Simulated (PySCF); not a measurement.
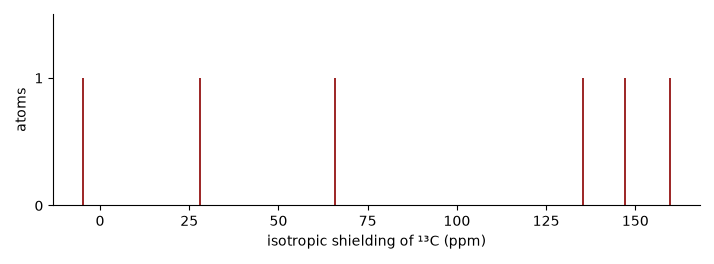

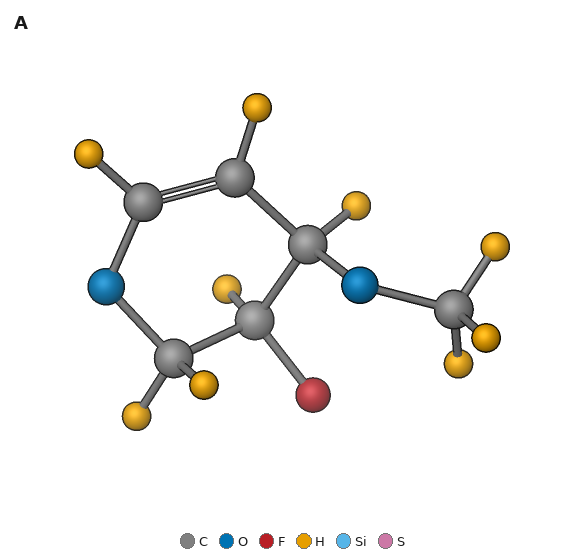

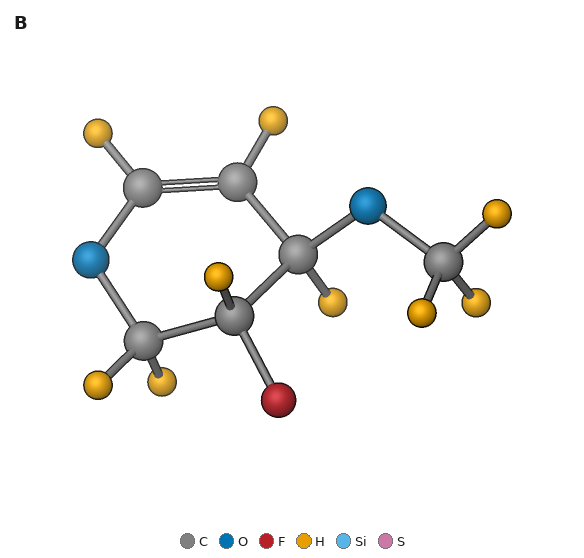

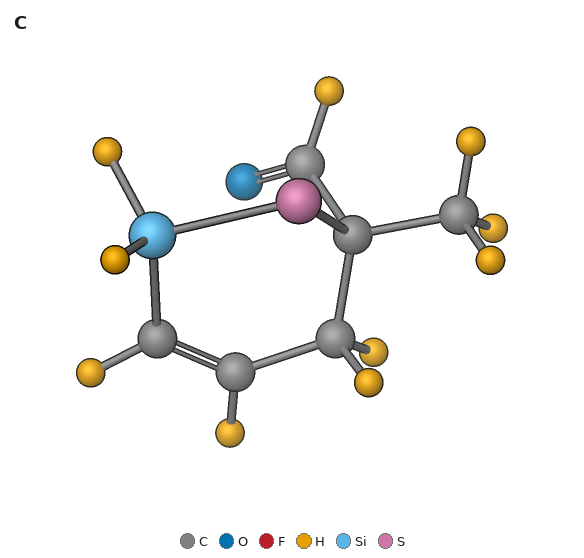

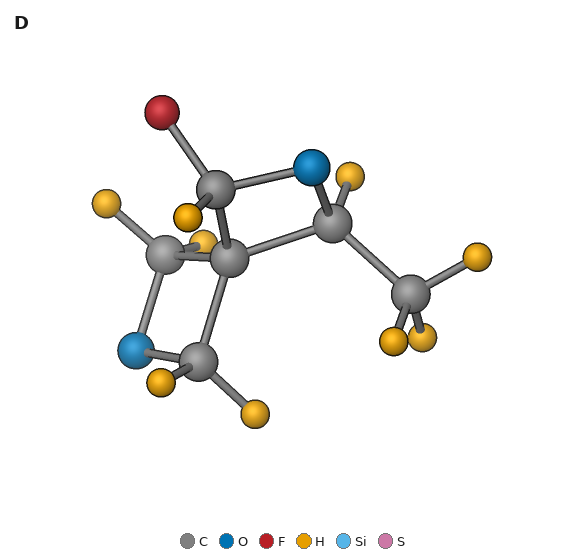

The sticks are computed shieldings of one of the molecules, for one fixed geometry (GFN2-xTB) with near-equal lines merged to their mean. Low shielding means a high chemical shift. Method: GIAO PBE0/pcSseg-1 NMR shielding, non-relativistic, gas phase (PySCF 2.14.0).

Question: Which molecule gives this pattern?

Answer: C, `C[C@@]1(C=O)CC=C[SiH2]S1`. Its 6 C atoms give lines at −4.9, 28.0, 65.8, 135.4, 147.1, 159.8 ppm.

The geometry is semi-empirical. Around Si such bond lengths and angles can be off by a tenth of an ångström or more and by several degrees, and values that hang on the shape move with them.

Run times: 4 timed runs behind this (PBE0/pcSseg-1 NMR shielding; inputs of 18 to 19 atoms) took 82 s to 2.2 min of wall time each, on one thread of Intel Xeon at 2.5 GHz. The hosts were shared with other jobs, which can slow a run.
